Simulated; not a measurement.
# Hybrid functionals on glassy Ba4.1Hf30.6O65.3 (121 atoms), part 4 of 4

What does exact exchange change in glassy Ba4.1Hf30.6O65.3 (121 atoms)?

Kohn-Sham DFT, PBE, PAW (set soft_2), plane waves.

The cell: 5 Ba, 37 Hf and 79 O. The quench rate of 20 K/ps is orders of magnitude faster than experiment. The network of bonds at the start is that of the classical potential that made the cell. Only the Γ point is sampled, in a cell whose shortest periodic width is 12 Å. The levels lack spin–orbit coupling.

So far. Step 8 (Functional B3LYP): Forces differ from the reference by 70 meV/Å r.m.s., 11 % of their size; the gap by +1.8 eV. It took 1.9 min and 23 cycles; the reference's time can't be set against it, since the two runs asked for unlike analyses. Step 9 (A run with a doubtful setting): The fault in the input: a radius in the wrong unit (support_functions.accuracy = "low" and support_functions.radius = "4 eV"). The fix is to give the radius as a length.

**11. What the reference run shows**

With the settings judged, the reference run is read for its physics.

Length of the force by element:

| element | coordination | atoms | mean length of the force (eV/Å) | spread | least | most |
| --- | --- | --- | --- | --- | --- | --- |
| Ba | all | 5 | 1.12 | 0.367 | 0.692 | 1.73 |
| Hf | all | 37 | 1.39 | 0.666 | 0.257 | 3.46 |
| O | all | 79 | 0.782 | 0.333 | 0.115 | 2.13 |

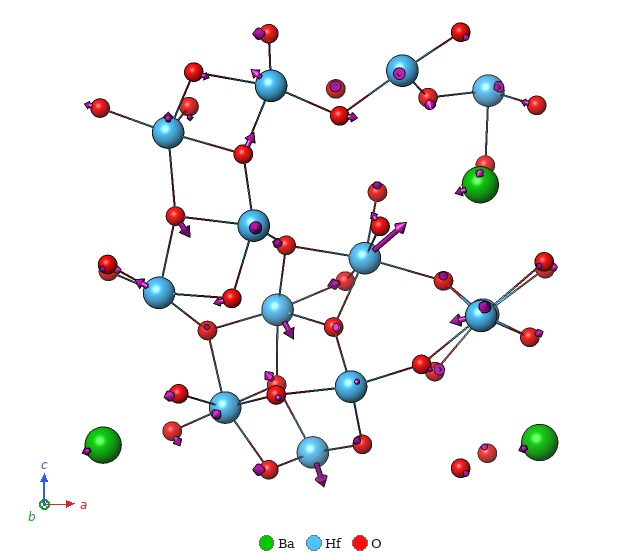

Forces as arrows; the longest in the cell is 3.46 eV/Å. Drawn is a slice 4 Å thick, seen along the normal of the ac plane. Bonds to atoms that aren't drawn are left out.

Löwdin charges by element (they lack the spilled electrons, 0.042 e an atom on average):

```
element  coordination  atoms  mean charge (e)  spread   least    most
     Ba           all      5             1.81  0.0077    1.80    1.82
     Hf           all     37             1.42  0.0577    1.30    1.54
      O           all     79           -0.715  0.0509  -0.887  -0.629
```

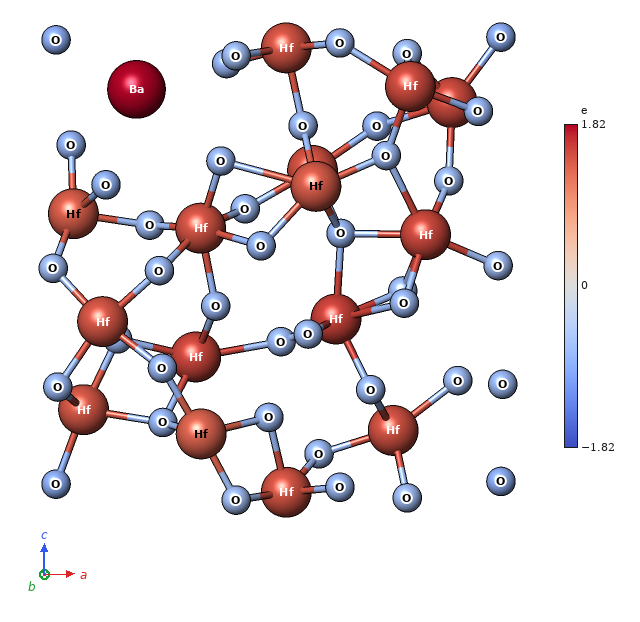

Atoms coloured by Löwdin charge. Drawn is a slice 4 Å thick, seen along the normal of the ac plane. Bonds to atoms that aren't drawn are left out.

States in the cell by windows of 1 eV, zero at the Fermi level; the larger projections on atomic orbitals stand beside the total:

```
from (eV)  to (eV)  total    O p  Hf d   Hf f
      -14      -13    0.0    0.0   0.0    0.0
      -13      -12    0.4    0.0   0.0    0.4
      -12      -11  162.1    0.7   0.2  150.6
      -11      -10  370.3    1.8   0.4  349.4
      -10       -9   15.2    0.1   0.0   15.0
       -9       -6    0.0    0.0   0.0    0.0
       -6       -5   16.4   11.4   3.5    0.1
       -5       -4   75.1   53.0  17.1    0.2
       -4       -3  101.9   76.9  19.6    0.3
       -3       -2  100.7   82.9  12.5    0.4
       -2       -1  113.3  101.1   7.8    0.4
       -1        0   64.6   59.9   2.9    0.2
        0        1    1.9    1.8   0.1    0.0
        1        3    0.0    0.0   0.0    0.0
        3        4   25.5    2.7  19.0    0.0
        4        5   75.2    8.7  57.7    0.0
```

The curve was stored every 0.100 eV, coarse against its broadening of 0.08 eV, so these counts are rough.

With fixed occupations the program's Fermi level is the highest filled level; weight inside the gap is the broadening of levels at its edges.

Between -26 and -14 eV lie 166 more states.

The stored curve holds about 1188 of the 1486 electrons; the rest, give or take the few that broadening carries across the Fermi level, lie in deeper levels below its range.

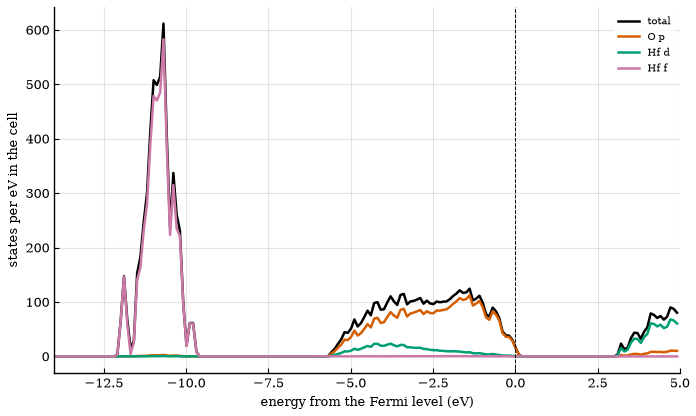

Total and projected density of states, with the broadening of the input.

The levels nearest the highest filled one (over half full), pooled over k-points and spins:

```
level less the highest filled one (eV)  occupation
                                -0.311           2
                                -0.234           2
                                -0.202           2
                                -0.132           2
                               -0.0989           2
                                     0           2
                                  3.23           0
                                  3.24           0
                                  3.44           0
                                  3.51           0
                                  3.57           0
                                  3.60           0
```

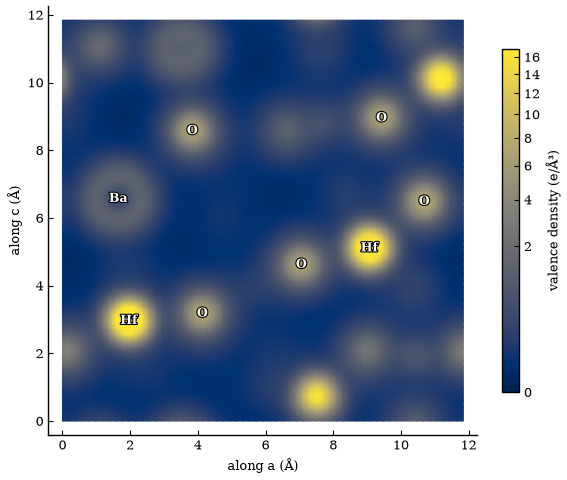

Valence density in the ac plane at fractional y = 0.112, with atoms of Ba and Hf and O within 0.2 Å of it. It is the smooth field of the valence electrons, not physical close to the nuclei. The map starts off the cell's origin, so that atoms lie inside it. The colour scale is stretched toward low values.

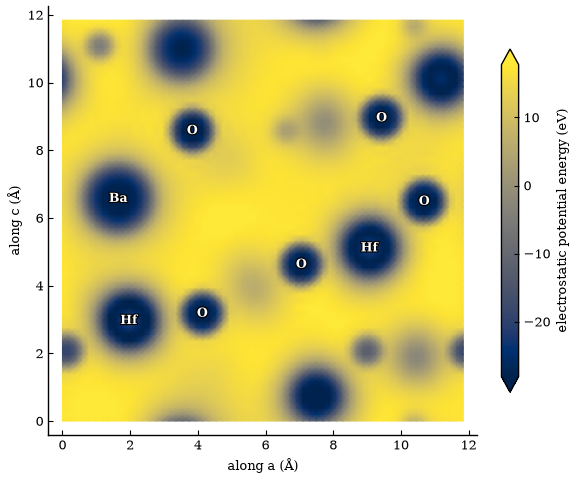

Electrostatic potential energy in the ac plane at fractional y = 0.112, with atoms of Ba and Hf and O within 0.2 Å of it. With pseudopotentials it is smooth inside the atoms' cores, unlike the true potential. The map starts off the cell's origin, so that atoms lie inside it.

Mean Löwdin charges: Ba +1.81, Hf +1.42, O -0.72 e (they miss 0.34 % of the electrons, so they add up to more than the cell's charge). The largest share in the top eV of filled states is O p (94 % of the projected weight), and in the lowest eV of empty states Hf d (81 % of the projected weight).

**12. Structure statistics**

These statistics describe the geometry on which the runs were made.

Density 8.55 g/cm³, 13.73 Å³ an atom.

g(r), total and by pair (bins of 0.2 Å):

| r (Å) | total | O-O | O-Hf | O-Ba | Hf-Hf | Hf-Ba | Ba-Ba |
| --- | --- | --- | --- | --- | --- | --- | --- |
| 1.90 | 0.14 | 0.00 | 0.35 | 0.00 | 0.00 | 0.00 | 0.00 |
| 2.10 | 3.57 | 0.00 | 8.93 | 0.00 | 0.00 | 0.00 | 0.00 |
| 2.30 | 0.62 | 0.00 | 1.55 | 0.00 | 0.00 | 0.00 | 0.00 |
| 2.50 | 0.35 | 0.58 | 0.19 | 0.54 | 0.00 | 0.00 | 0.00 |
| 2.70 | 1.11 | 2.17 | 0.13 | 2.54 | 0.00 | 0.00 | 0.00 |
| 2.90 | 1.44 | 2.80 | 0.19 | 2.83 | 0.11 | 0.00 | 0.00 |
| 3.10 | 1.07 | 1.99 | 0.14 | 2.06 | 0.59 | 0.00 | 0.00 |
| 3.30 | 1.03 | 1.54 | 0.23 | 0.61 | 2.49 | 0.31 | 0.00 |
| 3.50 | 0.75 | 0.64 | 0.66 | 0.68 | 1.42 | 1.76 | 0.00 |
| 3.70 | 1.00 | 0.45 | 1.00 | 0.63 | 2.89 | 4.21 | 0.00 |
| 3.90 | 0.94 | 0.41 | 1.08 | 0.43 | 2.60 | 2.59 | 0.00 |
| 4.10 | 1.11 | 0.99 | 1.10 | 1.19 | 1.28 | 2.53 | 0.00 |
| 4.30 | 0.92 | 0.82 | 1.11 | 0.73 | 0.58 | 1.18 | 0.00 |
| 4.50 | 0.86 | 0.54 | 1.33 | 0.91 | 0.24 | 0.72 | 2.70 |
| 4.70 | 0.99 | 0.76 | 1.46 | 0.68 | 0.35 | 0.49 | 0.00 |
| 4.90 | 1.10 | 1.04 | 1.31 | 1.58 | 0.36 | 0.44 | 4.40 |
| 5.10 | 1.02 | 1.09 | 1.13 | 0.90 | 0.48 | 0.56 | 2.06 |
| 5.30 | 1.19 | 1.48 | 0.92 | 1.67 | 0.92 | 0.51 | 0.00 |
| 5.50 | 1.00 | 1.30 | 0.71 | 1.39 | 0.76 | 0.58 | 0.00 |
| 5.70 | 1.07 | 1.27 | 0.83 | 1.13 | 1.25 | 0.99 | 0.00 |

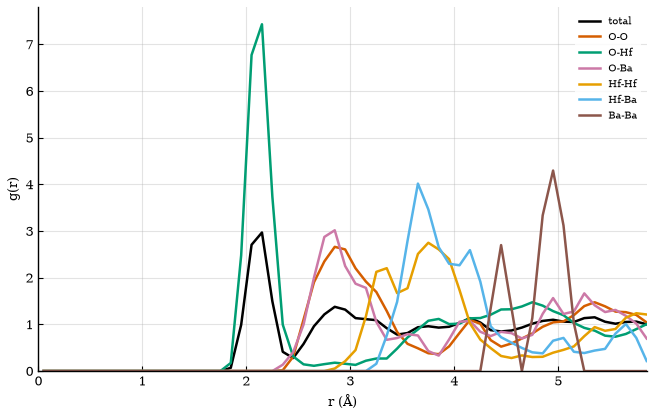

Pair distribution functions, lightly smoothed.

Bonds by pair of elements; cutoffs follow the first minimum of g(r), held within bounds set by covalent radii, and pairs that aren't listed don't count as bonded:

| pair A-B | cutoff (Å) | bonds | mean length (Å) | spread (Å) | shortest (Å) | B about A | A about B |
| --- | --- | --- | --- | --- | --- | --- | --- |
| O-Hf | 2.82 | 226 | 2.15 | 0.126 | 1.98 | 2.86 | 6.11 |
| O-Ba | 3.29 | 40 | 2.89 | 0.203 | 2.47 | 0.506 | 8 |

The cutoff for O-Ba falls short of the minimum of g(r), so counts run low and odd coordinations can be artefacts.

How many atoms have how many bonded neighbours:

```
element  mean  2   3   4  5   6  7  8  9  10
     Ba     8  0   0   0  1   0  0  2  1   1
     Hf  6.11  0   0   0  2  29  6  0  0   0
      O  3.37  2  47  29  1   0  0  0  0   0
```

For some of the pairs, g(r) has its first main peak near 2.9 Å (O-O), 2.1 Å (O-Hf), 2.8 Å (O-Ba) and 3.7 Å (Hf-Ba).

Local excerpt of 13 atoms (numbers count through the whole input) about Hf7, which bears the longest force; x, y, z are measured from there.

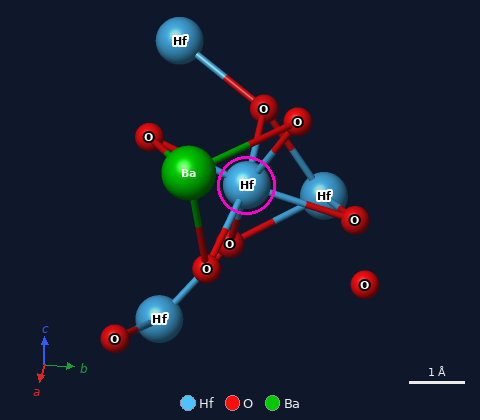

The atoms of the table, within 3.8 Å (arrows a, b, c point along x, y, z); some may hide others; the central atom is ringed.

| atom | x | y | z | distance (Å) | bonds | Löwdin charge (e) | Fx | Fy | Fz (eV/Å) |
| --- | --- | --- | --- | --- | --- | --- | --- | --- | --- |
| Hf7 | 0.00 | 0.00 | 0.00 | 0.00 | 6 | 1.41 | 2.28 | -1.45 | 2.17 |
| O117 | 0.41 | 0.96 | 1.71 | 2.00 | 3 | -0.68 | 0.02 | 0.59 | 0.35 |
| O71 | -0.88 | -0.38 | -1.83 | 2.07 | 3 | -0.65 | 0.20 | 0.59 | -0.06 |
| O74 | 0.29 | -1.79 | 1.02 | 2.08 | 3 | -0.74 | -0.33 | 0.23 | 0.55 |
| O54 | -2.14 | 0.03 | 0.36 | 2.17 | 4 | -0.76 | -0.55 | 0.61 | 0.11 |
| O47 | -0.39 | 1.98 | -0.79 | 2.17 | 3 | -0.71 | -0.82 | 0.65 | -0.28 |
| O98 | 2.10 | -0.45 | -0.59 | 2.23 | 4 | -0.74 | 0.04 | 0.71 | 0.23 |
| Hf36 | -2.29 | 1.16 | -1.49 | 2.97 | 6 | 1.39 | 0.70 | -0.21 | -1.30 |
| O86 | 2.44 | 2.53 | -0.42 | 3.54 | 3 | -0.68 | -0.09 | 0.07 | 0.00 |
| Hf21 | -3.13 | -1.68 | 1.05 | 3.71 | 6 | 1.44 | 0.03 | -1.42 | -0.02 |
| Hf25 | -0.49 | -1.61 | -3.35 | 3.74 | 6 | 1.46 | 0.11 | -0.26 | 0.13 |
| O51 | 1.39 | -2.20 | -2.70 | 3.75 | 3 | -0.65 | 0.33 | 0.00 | -0.19 |
| Ba1 | 3.08 | -0.72 | 2.04 | 3.76 | 9 | 1.81 | -0.81 | 0.18 | -0.30 |

The column of bonds counts only the pairs O-Hf within 2.82 Å, O-Ba within 3.29 Å; other neighbours, such as metal atoms beside each other in a compound, aren't counted, and periodic images can show an atom twice.

**13. Results**

| Property | Result |
| --- | --- |
| free energy per atom | -5425.3030 eV/atom |
| pressure | -2.896 GPa |
| r.m.s. force component | 0.6479 eV/Å |
| gap (highest filled to lowest empty level) | 3.232 eV |
| wall time of the 7 DFT runs | 6.2 min |

What this shows: In order of size, the gap is 3.08 eV (LDA), 3.15 eV (PBEsol), 3.23 eV (PBE), 3.65 eV (r2SCAN), 4.70 eV (HSE06), 5.03 eV (B3LYP) and 5.46 eV (PBE0). Among the changes of functional, dispersion, potentials or spin set against this reference, functional LDA moves the forces most, by 141 meV/Å r.m.s. (22 %). The gap changes by +1.47 eV with HSE06.

Between filled and empty levels lie 3.23 eV (at Γ alone); a semilocal functional tends to put such gaps too low. In a disordered cell it changes from sample to sample, and tail or defect levels can set it.

What to keep in mind: The force components of 0.65 eV/Å r.m.s. hold both thermal displacement and the mismatch between the potential that made the cell and DFT. The pressure of -2.9 GPa is that of one thermal frame, in which the classical model's bond lengths enter as well as the volume, without the kinetic term.

Against the measurements quoted at the start:

| quantity | measured | this cell | difference | method of the measurement |
| --- | --- | --- | --- | --- |
| nearest Hf–O distance | 2.08 Å | 2.12 Å | +1.9 % | EXAFS fit |

The cell differs from the measured distances by up to 1.9 %. Distances of this cell are positions of the first main peak of g(r), or bond means where the peak is narrow; means over all bonds within a cutoff lie farther out for broad shells. The network comes from the model that made the cell; DFT did not move the atoms, so distances and counts test that model.

Wall times in the study that this comes from, which may hold more runs than are used here (SCF and DOS, Ba5Hf37O79, 121 atoms, k-mesh 1×1×1), all on 1 × NVIDIA H100 80GB HBM3 with 6 threads of AMD EPYC 7R13 (Zen 3), shared host:

| level | cutoff | wall time |
| --- | --- | --- |
| PBE | 420 eV | 5.5 s |
| HSE06 | 420 eV | 2.1 min |
| r2SCAN | 500 eV | 6.5 s |
| LDA | 420 eV | 4.5 s |
| PBE0 | 420 eV | 1.9 min |
| PBEsol | 420 eV | 4.6 s |
| B3LYP | 420 eV | 1.9 min |

[Logs are printed without paths, hosts, clocks, repeated set-up lines and the standing remarks that a program may print on its own settings, such as how far it seeks lower states.]

[Hosts, paths, dates, database ids (printed as entryN), source tags and the programs' standing remarks are cut or masked in the printed files.]
